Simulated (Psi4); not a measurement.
**OCS (carbonyl sulfide): DSD-PBEP86/def2-TZVP (density fitting for correlation)**

Aim: the vertical ionisation energy of OCS (carbonyl sulfide) at DSD-PBEP86/def2-TZVP (density fitting for correlation), from 2 runs. 

The calculation is run with Psi4 1.11.

### Step 1. The system as given

The species is OCS (3 atoms), meant as a singlet with charge 0. SMILES: `O=C=S`. Geometry: relaxed at PBE0-D4/def2-TZVP.

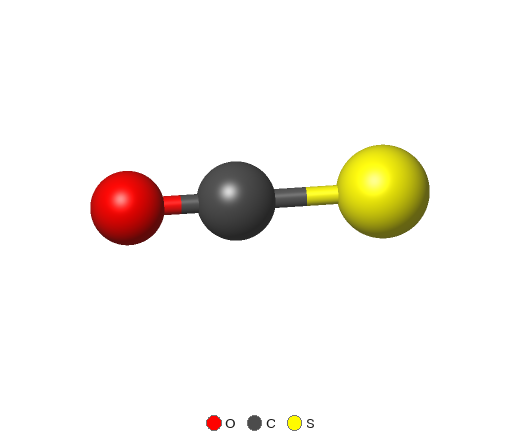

Viewed from a chosen angle; oxygen red, carbon dark grey, sulfur yellow.

### Step 2. A single-point energy at DSD-PBEP86/def2-TZVP (density fitting for correlation)

File run.py:

```python
import psi4

psi4.set_memory('1600 MB')
psi4.set_num_threads(1)
psi4.core.set_output_file('run.log', False)

m = psi4.geometry("""
0 1
O      0.921990     0.684410     0.582150
C      0.096740     0.071800     0.061080
S     -1.018720    -0.756210    -0.643230
symmetry c1
""")

options = {'reference': 'rks', 'puream': True, 'e_convergence': 1e-09, 'd_convergence': 1e-08, 'scf_type': 'pk', 'dft_radial_points': 99, 'dft_spherical_points': 590, 'num_frozen_docc': 7}
psi4.set_options(options)

e = psi4.energy('dsd-pbep86/def2-TZVP')
print(f'total energy {e:.8f} hartree = {e * 27.211386:.5f} eV')
for k, v in sorted(psi4.core.scalar_variables().items()):
    print(f'{k:45s} {v:18.10f}')
```

Run with:

```console
python run.py
```

run.log:

```text
[...]
  Running in c1 symmetry.
[...]
  Nuclear repulsion =   79.654995893813862
[...]
  Multiplicity = 1
[...]
  Nalpha       = 15
  Nbeta        = 15
[...]
    Number of basis functions: 99
[...]
   @RKS iter   1:  -510.77192038251906   -4.69724e-01   4.45147e-03 ADIIS/DIIS
[...]
   @RKS iter  11:  -510.83672456756557   -3.80851e-12   3.39145e-09 DIIS
[...]
    Orbital Energies [Eh]
    ---------------------
    Doubly Occupied:
       1A    -90.905237     2A    -20.153696     3A    -11.047331
       4A     -8.642179     5A     -6.418266     6A     -6.414237
       7A     -6.414237     8A     -1.389352     9A     -1.004770
      10A     -0.705896    11A     -0.605462    12A     -0.605462
      13A     -0.585950    14A     -0.385870    15A     -0.385870
[...]
  @RKS Final Energy:  -510.83672456756557
   => Energetics <=
    Nuclear Repulsion Energy =             79.6549958938138616
    One-Electron Energy =                -861.6517809661304454
    Two-Electron Energy =                 282.4125797804884428
    DFT Exchange-Correlation Energy =     -11.2525192757374395
    Empirical Dispersion Energy =           0.0000000000000000
    VV10 Nonlocal Energy =                  0.0000000000000000
    Total Energy =                       -510.8367245675655681
[...]
 Multipole Moments:
 ------------------------------------------------------------------------------------
     Multipole            Electronic (a.u.)      Nuclear  (a.u.)        Total (a.u.)
 ------------------------------------------------------------------------------------
 L = 1.  Multiply by 2.5417464519 to convert [e a0] to [Debye]
 Dipole X            :         -0.0000025            0.0000003           -0.0000022
 Dipole Y            :          0.0000007           -0.0000001            0.0000007
 Dipole Z            :         -0.2662454           -0.0192484           -0.2854938
 Magnitude           :                                                    0.2854938
[...]
```

Standard output:

```text
total energy -511.12418027 hartree = -13908.39736 eV
CURRENT ENERGY                                   -511.1241802681
CURRENT REFERENCE ENERGY                         -510.8367245676
DD SOLVATION ENERGY                                 0.0000000000
DFT FUNCTIONAL TOTAL ENERGY                      -510.8367245676
DFT TOTAL ENERGY                                 -511.1241802681
DFT VV10 ENERGY                                     0.0000000000
DFT XC ENERGY                                     -11.2525192757
DOUBLE-HYBRID CORRECTION ENERGY                    -0.2874557006
DSD-PBEP86 DOUBLE-HYBRID CORRECTION ENERGY         -0.2874557006
DSD-PBEP86 TOTAL ENERGY                          -511.1241802681
GRID ELECTRONS ALPHA                               14.9999999968
GRID ELECTRONS BETA                                14.9999999968
GRID ELECTRONS TOTAL                               29.9999999936
NUCLEAR REPULSION ENERGY                           79.6549958938
ONE-ELECTRON ENERGY                              -861.6517809661
PCM POLARIZATION ENERGY                             0.0000000000
PE ENERGY                                           0.0000000000
SCF ITERATION ENERGY                             -510.8367245676
SCF ITERATIONS                                     11.0000000000
SCF TOTAL ENERGY                                 -510.8367245676
TWO-ELECTRON ENERGY                               282.4125797805
XC GRID RADIAL POINTS                              99.0000000000
XC GRID SPHERICAL POINTS                          590.0000000000
XC GRID TOTAL POINTS                           165482.0000000000
```

It took 5.7 s on 1 thread of Intel Xeon 6975P-C (Granite Rapids), shared host; peak memory 0.8 GiB.

### Step 3. The doublet cation at the same level

File cos.py:

```python
import psi4

psi4.set_memory('1600 MB')
psi4.set_num_threads(1)
psi4.set_output_file('output.dat', False)

geom = psi4.geometry("""
1 2
O      0.921990     0.684410     0.582150
C      0.096740     0.071800     0.061080
S     -1.018720    -0.756210    -0.643230
symmetry c1
no_reorient
no_com
""")

psi4.set_options({
    'reference': 'uks',
    'puream': True,
    'e_convergence': 1e-09,
    'd_convergence': 1e-08,
    'scf_type': 'pk',
    'dft_radial_points': 99,
    'dft_spherical_points': 590,
    'num_frozen_docc': 7,
    'maxiter': 100,
})

e = psi4.energy("dsd-pbep86/def2-TZVP", molecule=geom)
print('E =', round(e, 9))
for k, v in sorted(psi4.core.scalar_variables().items()):
    print(f'{k:45s} {v:18.10f}')
```

Run with:

```console
python cos.py
```

output.dat:

```text
[...]
  Running in c1 symmetry.
[...]
  Nuclear repulsion =   79.654995893813862
[...]
  Multiplicity = 2
[...]
  Nalpha       = 15
  Nbeta        = 14
[...]
    Number of basis functions: 99
[...]
   @UKS iter   1:  -510.35458315610214   -5.23864e-02   4.24441e-03 ADIIS/DIIS
[...]
   @UKS iter  17:  -510.44315693936596   -7.38964e-12   6.11438e-09 DIIS
[...]
   @S^2 Observed:                8.157499468E-01
[...]
    Orbital Energies [Eh]
    ---------------------
    Alpha Occupied:
       1A    -91.264323     2A    -20.479078     3A    -11.328088
       4A     -8.996463     5A     -6.781952     6A     -6.768993
       7A     -6.764291     8A     -1.694047     9A     -1.342429
      10A     -0.998887    11A     -0.915877    12A     -0.898902
      13A     -0.893916    14A     -0.748683    15A     -0.697661
    Alpha Virtual:
      16A     -0.232588    17A     -0.218418    18A     -0.136142
      19A     -0.085312    20A      0.008301    21A      0.048048
      22A      0.057940    23A      0.112283    24A      0.114083
      25A      0.133227    26A      0.145296    27A      0.148078
[...]
  @UKS Final Energy:  -510.44315693936596
   => Energetics <=
    Nuclear Repulsion Energy =             79.6549958938138616
    One-Electron Energy =                -852.1633586626418264
    Two-Electron Energy =                 273.2176847028624707
    DFT Exchange-Correlation Energy =     -11.1524788734004865
    Empirical Dispersion Energy =           0.0000000000000000
    VV10 Nonlocal Energy =                  0.0000000000000000
    Total Energy =                       -510.4431569393659629
[...]
 Multipole Moments:
 ------------------------------------------------------------------------------------
     Multipole            Electronic (a.u.)      Nuclear  (a.u.)        Total (a.u.)
 ------------------------------------------------------------------------------------
 L = 1.  Multiply by 2.5417464519 to convert [e a0] to [Debye]
 Dipole X            :         14.7368856          -15.7662874           -1.0294018
 Dipole Y            :         10.9394521          -11.7036030           -0.7641509
 Dipole Z            :          9.3051004           -9.9550772           -0.6499768
 Magnitude           :                                                    1.4373811
[...]
```

Standard output:

```text
E = -510.706443427
CURRENT ENERGY                                   -510.7064434270
CURRENT REFERENCE ENERGY                         -510.4431569394
DD SOLVATION ENERGY                                 0.0000000000
DFT FUNCTIONAL TOTAL ENERGY                      -510.4431569394
DFT TOTAL ENERGY                                 -510.7064434270
DFT VV10 ENERGY                                     0.0000000000
DFT XC ENERGY                                     -11.1524788734
DOUBLE-HYBRID CORRECTION ENERGY                    -0.2632864877
DSD-PBEP86 DOUBLE-HYBRID CORRECTION ENERGY         -0.2632864877
DSD-PBEP86 TOTAL ENERGY                          -510.7064434270
GRID ELECTRONS ALPHA                               14.9999999966
GRID ELECTRONS BETA                                13.9999999976
GRID ELECTRONS TOTAL                               28.9999999942
NUCLEAR REPULSION ENERGY                           79.6549958938
ONE-ELECTRON ENERGY                              -852.1633586626
PCM POLARIZATION ENERGY                             0.0000000000
PE ENERGY                                           0.0000000000
SCF ITERATION ENERGY                             -510.4431569394
SCF ITERATIONS                                     17.0000000000
SCF TOTAL ENERGY                                 -510.4431569394
TWO-ELECTRON ENERGY                               273.2176847029
XC GRID RADIAL POINTS                              99.0000000000
XC GRID SPHERICAL POINTS                          590.0000000000
XC GRID TOTAL POINTS                           165484.0000000000
```

Run time: 12 s. Hardware: 1 thread of Intel Xeon 6975P-C (Granite Rapids), shared host; peak memory 0.8 GiB.

### Step 4. Summary of results

At DSD-PBEP86/def2-TZVP (density fitting for correlation), 7 core orbitals frozen:

| quantity | value |
| --- | --- |
| singlet OCS: total energy | -511.12418 Eh |
| singlet OCS: HOMO energy (SCF part's orbitals) | -10.50 eV |
| singlet OCS: LUMO energy (SCF part's orbitals) | 1.53 eV |
| singlet OCS: HOMO–LUMO gap (SCF part's orbitals) | 12.03 eV |
| doublet cation: total energy | -510.70644 Eh |
| doublet cation: HOMO energy (SCF part's orbitals) (highest over α and β) | -18.41 eV |
| doublet cation: LUMO energy (SCF part's orbitals) (lowest over α and β) | -10.93 eV |
| doublet cation: ⟨S²⟩ | 0.816 |
| vertical ionisation energy (to the doublet cation) | 11.367 eV |

In words: The vertical ionisation energy comes to 11.37 eV (1097 kJ/mol). −ε(HOMO) before ionisation, 10.50 eV, is 0.87 eV below this ionisation energy.
